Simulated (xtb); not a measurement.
# GFN1-xTB run of GeSiN2H8 (SMILES [NH2][GeH2][NH][SiH3])

What is the vertical singlet–triplet gap of GeSiN2H8 at GFN1-xTB? 

Program for the calculation: xtb 6.7.1.

11 further runs of the same task are left out: 11 set aside as unsound or not needed.

## Step 1: The molecule

GeSiN2H8: 12 atoms, total charge 0, spin state singlet. As SMILES, `[NH2][GeH2][NH][SiH3]`. Geometry: a GFN2-xTB relaxation, a rough one for these elements and not checked as a minimum. This is one conformer, not always the lowest.

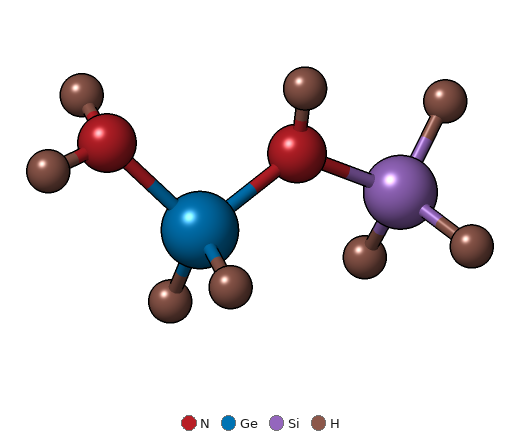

The structure, seen from a chosen angle (nitrogen red, germanium blue, silicon purple, hydrogen brown).

## Step 2: Energy and forces at GFN1-xTB

.CHRG reads:

```
0
```

.UHF reads:

```
0
```

input.xyz reads:

```xyz
12

N     -1.54375     1.79828     0.50521
Ge    -1.10641     0.14185    -0.08493
N      0.67081    -0.00488     0.24055
Si     1.73029    -1.27734    -0.26218
H     -2.52106     2.05011     0.47631
H     -1.00889     2.56032     0.11108
H     -1.95888    -0.81255     0.71255
H     -1.28703    -0.13307    -1.55951
H      0.95746     0.47808     1.07817
H      1.45867    -2.55688     0.41064
H      3.07460    -0.80504     0.07459
H      1.53419    -1.43889    -1.70246
```

Launch:

```bash
$ xtb input.xyz --grad --gfn 1 | tee input.out
```

Log:

```text
* xtb version 6.7.1
[...]
          :  # basis functions                  44          :
[...]
          :  # electrons                        26          :
[...]
          :  Hamiltonian                  GFN1-xTB          :
[...]
          :  net charge                          0          :
          :  unpaired electrons                  0          :
[...]
   *** convergence criteria satisfied after 12 iterations ***
[...]
         ::                     SUMMARY                     ::
         :::::::::::::::::::::::::::::::::::::::::::::::::::::
         :: total energy             -14.284383190592 Eh    ::
         :: gradient norm              0.037678516786 Eh/a0 ::
         :: HOMO-LUMO gap              5.617732538973 eV    ::
         ::.................................................::
         :: SCC energy               -14.406965022510 Eh    ::
         :: -> electrostatic           0.052354518303 Eh    ::
         :: repulsion energy           0.126560116219 Eh    ::
         :: dispersion energy         -0.003978284301 Eh    ::
         :: halogen bond corr.         0.000000000000 Eh    ::
         :: add. restraining           0.000000000000 Eh    ::
         :: total charge              -0.000000000000 e     ::
         :::::::::::::::::::::::::::::::::::::::::::::::::::::
[...]
        13        2.0000           -0.4105439             -11.1715 (HOMO)
        14                         -0.2040961              -5.5537 (LUMO)
[...]
     #   Z sym  total        # sym  WBO       # sym  WBO       # sym  WBO
 ---------------------------------------------------------------------------
     1   7      3.141 --     2      1.172     5      0.935     6      0.927
     2  32      4.211 --     1      1.172     3      0.976     7      0.906
                             8      0.901     4      0.140
     3   7      3.327 --     4      1.333     2      0.976     9      0.892
     4  14      4.300 --     3      1.333    11      0.934    10      0.919
                            12      0.917     2      0.140
     5   1      0.961 --     1      0.935
     6   1      0.962 --     1      0.927
     7   1      0.998 --     2      0.906
     8   1      0.999 --     2      0.901
     9   1      0.955 --     3      0.892
    10   1      0.990 --     4      0.919
    11   1      0.991 --     4      0.934
[...]
          | TOTAL ENERGY              -14.284383190592 Eh   |
          | GRADIENT NORM               0.037678516786 Eh/α |
          | HOMO-LUMO GAP               5.617732538973 eV   |
           -------------------------------------------------
[...]
```

Standard error:

```text
normal termination of xtb
```

It took 0.039 s on 1 thread of Arm Neoverse N1, shared host.

## Step 3: The triplet, same level

input.xyz is that of step 2.

Launch:

```bash
$ xtb input.xyz --chrg 0 --uhf 2 --grad --gfn 1 --json | tee out.txt
```

Log:

```text
* xtb version 6.7.1
[...]
          :  # basis functions                  44          :
[...]
          :  # electrons                        26          :
[...]
          :  Hamiltonian                  GFN1-xTB          :
[...]
          :  net charge                          0          :
          :  unpaired electrons                  2          :
[...]
   *** convergence criteria satisfied after 22 iterations ***
[...]
         ::                     SUMMARY                     ::
         :::::::::::::::::::::::::::::::::::::::::::::::::::::
         :: total energy             -14.058895915345 Eh    ::
         :: gradient norm              0.072610418230 Eh/a0 ::
         :: HOMO-LUMO gap              0.187629413263 eV    ::
         ::.................................................::
         :: SCC energy               -14.181477747263 Eh    ::
         :: -> electrostatic           0.033618871980 Eh    ::
         :: repulsion energy           0.126560116219 Eh    ::
         :: dispersion energy         -0.003978284301 Eh    ::
         :: halogen bond corr.         0.000000000000 Eh    ::
         :: add. restraining           0.000000000000 Eh    ::
         :: total charge               0.000000000222 e     ::
         :::::::::::::::::::::::::::::::::::::::::::::::::::::
[...]
        14        0.9741           -0.1785264              -4.8580 (HOMO)
        15        0.0259           -0.1716312              -4.6703 (LUMO)
[...]
     #   Z sym  total        # sym  WBO       # sym  WBO       # sym  WBO
 ---------------------------------------------------------------------------
     1   7      2.953 --     5      0.945     6      0.939     2      0.927
     2  32      4.112 --     1      0.927     8      0.879     7      0.864
                             3      0.832     4      0.504
     3   7      3.080 --     4      1.134     9      0.914     2      0.832
     4  14      4.376 --     3      1.134    11      0.909    12      0.904
                            10      0.841     2      0.504
     5   1      0.962 --     1      0.945
     6   1      0.972 --     1      0.939
     7   1      0.965 --     2      0.864
     8   1      0.950 --     2      0.879
     9   1      0.962 --     3      0.914
    10   1      0.951 --     4      0.841
    11   1      0.980 --     4      0.909
[...]
          | TOTAL ENERGY              -14.058895915345 Eh   |
          | GRADIENT NORM               0.072610418230 Eh/α |
          | HOMO-LUMO GAP               0.187629413263 eV   |
           -------------------------------------------------
[...]
```

Standard error:

```text
normal termination of xtb
```

Wall time 0.05 s (1 thread of Arm Neoverse N1, shared host).

## Step 4: Results

At GFN1-xTB:

| quantity | value |
| --- | --- |
| singlet: total energy | -14.28438 Eh |
| singlet: dipole moment | 2.31 D |
| singlet: HOMO energy | -11.17 eV |
| singlet: LUMO energy | -5.55 eV |
| singlet: HOMO–LUMO gap | 5.62 eV |
| singlet: dispersion energy | -10.44 kJ/mol |
| singlet: largest force on an atom | 1.168 eV/Å |
| triplet: total energy | -14.05890 Eh |
| triplet: dipole moment | 5.27 D |
| triplet: HOMO energy (partly filled) | -4.86 eV |
| triplet: LUMO energy | -4.67 eV |
| triplet: dispersion energy | -10.44 kJ/mol |
| triplet: largest force on an atom | 2.375 eV/Å |
| vertical energy of the triplet above the singlet | 6.136 eV |

The method runs without spin polarisation, so open shells lack the exchange term that lowers high spin: such gaps come out too high and can have the wrong sign. The largest force (singlet) is 1.17 eV/Å: the shape isn't a stationary point for this species at this level. At this shape the triplet lies 6.14 eV (141 kcal/mol) above the singlet. Mulliken charges (singlet) run from -0.51 on N1 to +0.35 on Ge2. Mulliken charges (triplet) run from -0.46 on N1 to +0.29 on Ge2.
